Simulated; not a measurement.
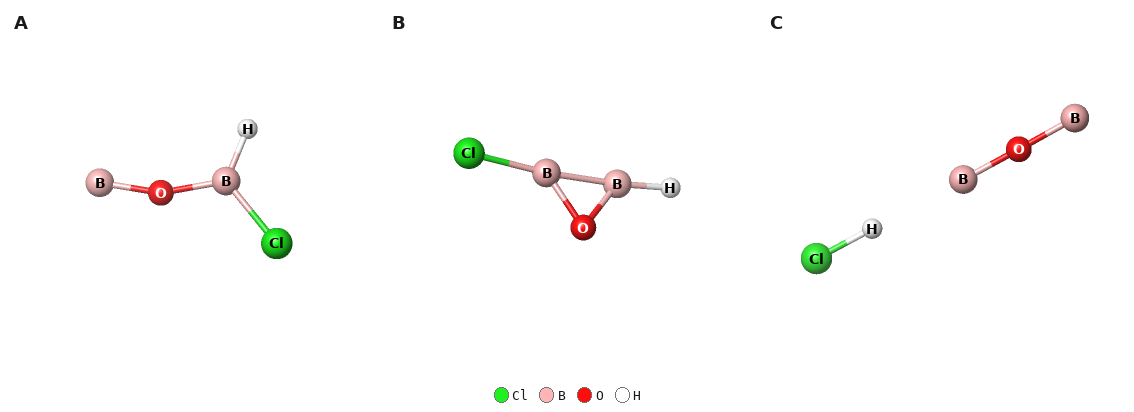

3 stationary structures of one formula. Geometries: PBE0-D4/def2-TZVP. Electronic energies: RHF-CCSD(T) (frozen core)/def2-TZVPP, without zero-point energy. No frequency run is at hand to confirm each as a minimum.

> Which structure is the most stable?

B is lowest (Cs); A lies 5.0 kcal/mol above it (Cs), C lies 79.4 kcal/mol above it (C∞v).

Time and hardware: 3 timed runs behind this (CCSD(T)/def2-TZVPP; inputs of 5 atoms) needed 39 to 45 s of wall time each, on 2 threads of AMD EPYC. The hosts were shared, and the program was a development build.
